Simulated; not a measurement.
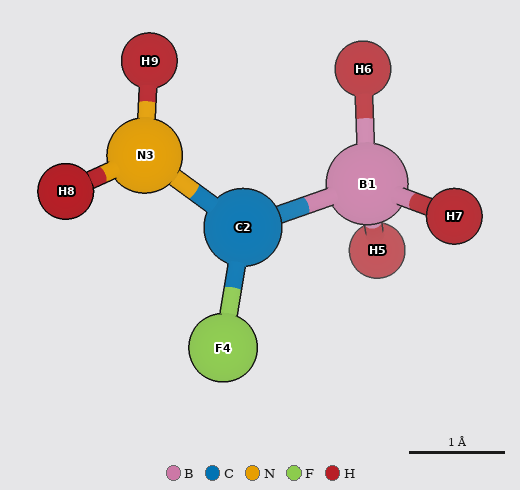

This is the input geometry for a relaxation of CH₅BFN. A ball-and-stick model, seen at a tilt.

The start comes from PBE-D4/def2-SVP.

Theory: RKS PBE0-D4/def2-TZVP.

Input file:
```yaml
crystal:
  periodic: [false, false, false]
  atoms:
    - {symbol: B, position_ang: [-0.138809, 1.061457, -0.506999]}
    - {symbol: C, position_ang: [0.128876, -0.440067, -0.223316]}
    - {symbol: N, position_ang: [0.087805, -1.049654, 0.952903]}
    - {symbol: F, position_ang: [0.442909, -1.296837, -1.190296]}
    - {symbol: H, position_ang: [-1.038385, 1.090598, -1.356416]}
    - {symbol: H, position_ang: [-0.412960, 1.645884, 0.541097]}
    - {symbol: H, position_ang: [0.883610, 1.479484, -1.066480]}
    - {symbol: H, position_ang: [0.281471, -2.050309, 1.059787]}
    - {symbol: H, position_ang: [-0.145918, -0.486656, 1.772519]}
basis:
  gaussian: {orbitals: def2-TZVP}
hamiltonian: {xc: pbe0, dispersion: d4}
relax: {f_tol: 0.005, max_steps: 150}
```

Launched with:
```bash
dft run in.yaml --threads 2 --pin off --events-out ev --progress --plain --max-ram 4352MiB
```

### Predict the outcome.

The largest move after the best rigid fit is that of H8, 0.032 Å. Largest moves by element: H 0.032 Å, N 0.018 Å, F 0.018 Å, B 0.004 Å, C 0.004 Å. Some distances before and after: B1–H5 1.238 → 1.217 Å, C2–N3 1.325 → 1.306 Å, B1–H6 1.231 → 1.212 Å, N3–H8 1.025 → 1.009 Å. After 3 accepted moves (4 points after the start) the energy has fallen by 0.98 kcal/mol. Largest force component: 0.67 eV/Å at the start, 0.0042 eV/Å at the end. The line search rejected the trial step at point 3 of the run, counted from 0. Cost: 17 s on 2 threads of Arm Neoverse V1, with other jobs on the host.

Step by step:

```csv
step,"E − E(0), kcal/mol","largest force component, eV/Å",note
0,0.00,0.6689,
1,-0.89,0.2998,
2,-0.98,0.0546,
3,-0.98,0.0625,rejected
4,-0.98,0.0042,
```

The structure at the end:

```xyz
9

B    -0.1369    1.0579   -0.5084
C     0.1287   -0.4385   -0.2199
N     0.0865   -1.0363    0.9403
F     0.4401   -1.2867   -1.1754
H    -1.0333    1.0737   -1.3311
H    -0.4055    1.6194    0.5316
H     0.8773    1.4635   -1.0456
H     0.2754   -2.0221    1.0464
H    -0.1437   -0.4770    1.7449
```
